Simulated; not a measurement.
# Band structure of SbI₃ bilayer in an electric field

SbI₃ bilayer, with a = 7.218 Å in the plane. A PBEsol calculation by the program (a plane-wave cutoff of 420 eV and 12 × 12 × 1 k-points). The field stands at right angles to the layer. Each panel has its zero at its own valence-band top.

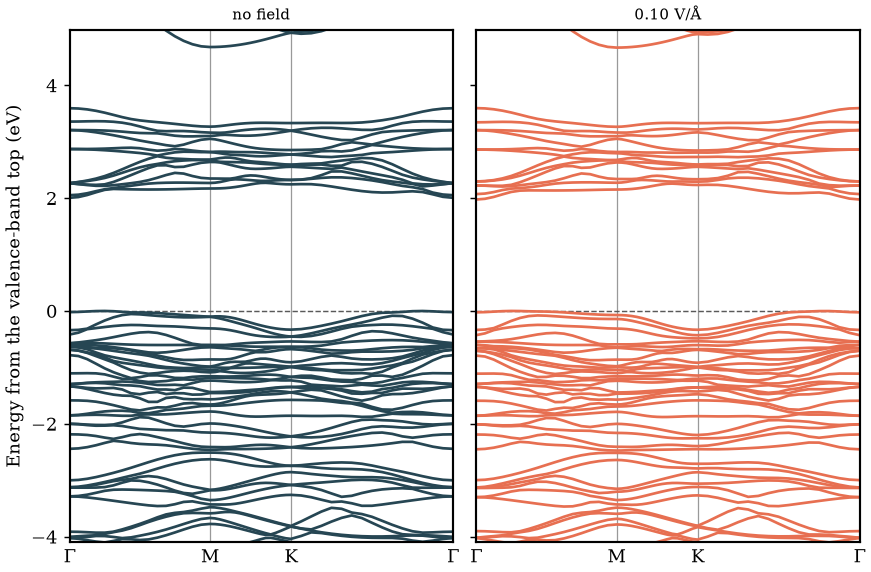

| field | gap on the path (eV) | smallest vertical gap (eV) | valence top | conduction bottom |
| --- | --- | --- | --- | --- |
| no field | 2.01 | 2.03 | between Γ and M (about 25 % of the way from Γ) | Γ |
| 0.10 V/Å | 1.98 | 2.00 | between Γ and M (about 25 % of the way from Γ) | Γ |

The gap on this path is largest with no field, 2.01 eV, and smallest with 0.10 V/Å, 1.98 eV. Gaps from PBEsol tend to fall short of measured ones, often by a third or more. Spin–orbit coupling is left out.

Run times and hardware (PBEsol-D3(BJ), SbI3, 16 atoms, k-mesh 12×12×1, cutoff 420 eV), all on 4 threads of Arm Neoverse V2, shared host:

| run | wall time |
| --- | --- |
| SCF, bands and DOS | 9.4 min |
| SCF and bands | 9.4 min |
